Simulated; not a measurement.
# Y on Zr(0001): the work function

The potential energy of an electron, averaged over planes parallel to the surface, for a clean slab of Zr(0001) and one with Y on its upper face (PBE). Zero is each slab's Fermi level.

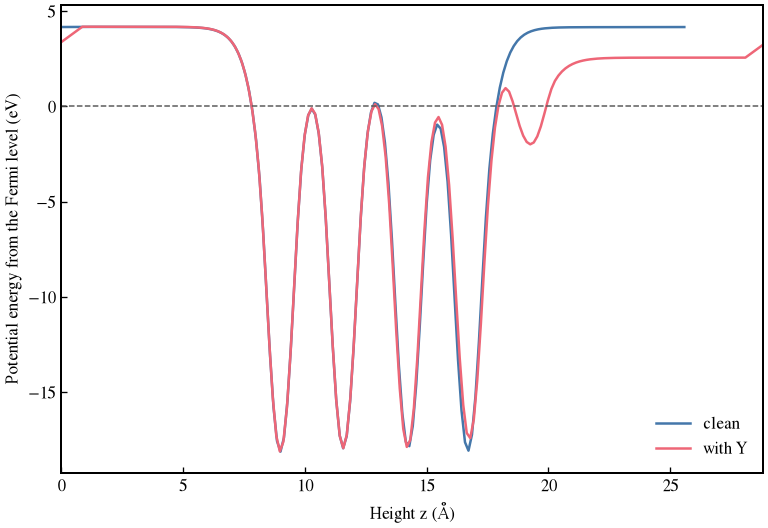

There is one Y atom to 36.1 Å² of surface. Y lowers the work function of the covered face from 4.17 to 2.57 eV; the bare lower face of the same slab stays at 4.19 eV. A drop means that the layer carries a dipole with its positive end outwards, of 0.32 e Å for each adsorbate. The slopes at the cell's edges are the counter-step of the dipole correction.

Values given without a source come from calculations.

Run times and hardware (PBE, cutoff 420 eV), all on 4 threads of Arm Neoverse V1, shared host:

| run | formula | atoms | k-mesh | wall time |
| --- | --- | --- | --- | --- |
| relaxation of atoms | Zr | 4 | 12×12×1 | 14 s |
| relaxation of atoms and DOS | YZr16 | 17 | 6×6×1 | 3.5 min |
